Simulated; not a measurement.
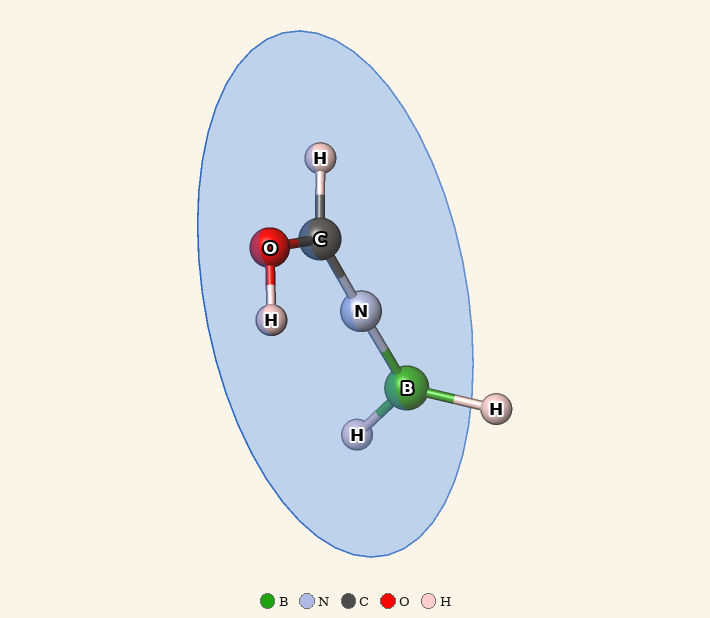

All proper rotation axes (lines) and mirror planes (discs) of the structure are drawn in. Distant atoms are faded towards the background colour. The computed structure is the end point of a PBE-D4/def2-SVP optimisation. No frequency run is at hand to confirm it as a minimum.

**Name the symmetry elements and the point group.**

It has 1 mirror plane. Point group Cs. The group has 2 operations. The geometry is achiral, and symmetry allows a dipole moment.

The calculation behind this (8 atoms in its input) needed 47 s of wall time on 2 threads of Arm Neoverse N1. The host was shared, so the time is rough. The program was a development build.
